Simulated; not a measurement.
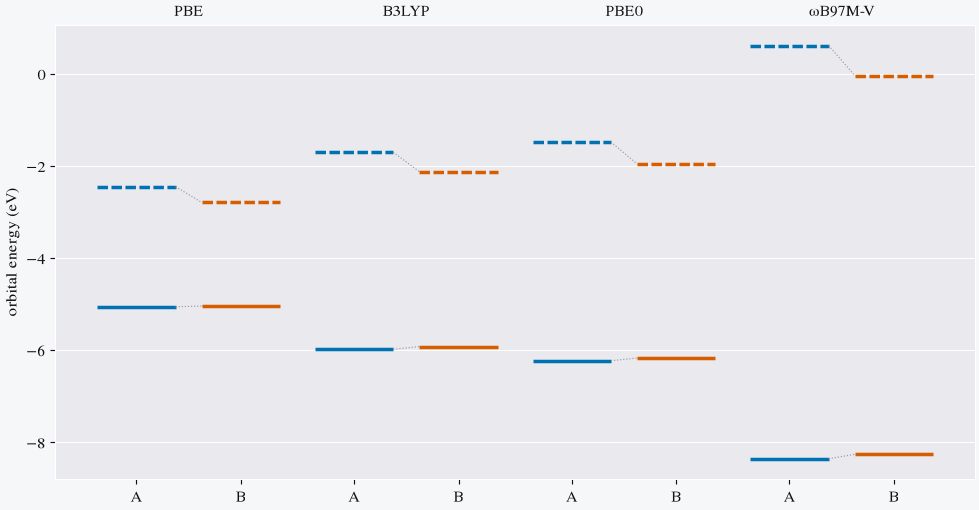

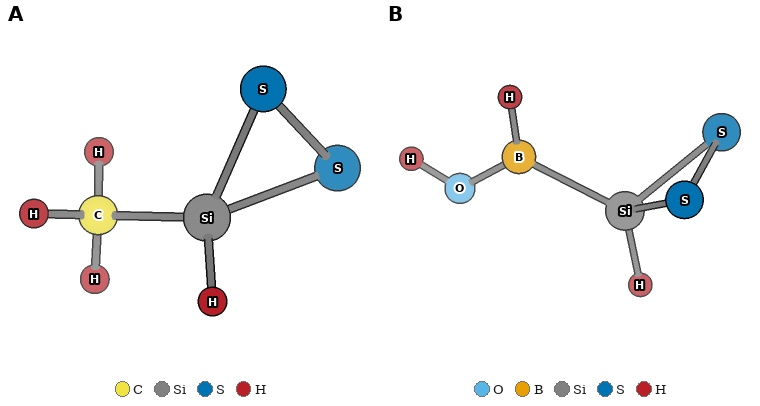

One change: A, CH₄S₂Si (SMILES C[SiH]1SS1), becomes B, BSiH₃S₂O (SMILES OB[SiH]1SS1). CH₃ on Si is replaced by BH₂O (bound through B). HOMO (solid) and LUMO (dashed) computed in def2-TZVPP at PBE0-D4/def2-TZVP geometries, both minima by their frequencies, gas phase. Empty levels above zero depend strongly on the basis.

> What does the change do to HOMO and LUMO?

PBE: the HOMO rises by 0.02 eV, the LUMO falls by 0.34 eV, and the separation goes from 2.61 to 2.25 eV. B3LYP: the HOMO rises by 0.06 eV, the LUMO falls by 0.42 eV, and the separation goes from 4.28 to 3.80 eV. PBE0: the HOMO rises by 0.06 eV, the LUMO falls by 0.47 eV, and the separation goes from 4.75 to 4.22 eV. ωB97M-V: the HOMO rises by 0.10 eV, the LUMO falls by 0.65 eV, and the separation goes from 8.97 to 8.22 eV.

> Do the functionals agree on the effect?

They agree on the direction for both levels; the HOMO shift lies between 0.02 and 0.10 eV and the LUMO shift between −0.65 and −0.34 eV, while the separations themselves differ by up to 6.4 eV between functionals.

Note: one conformer of each flexible molecule.
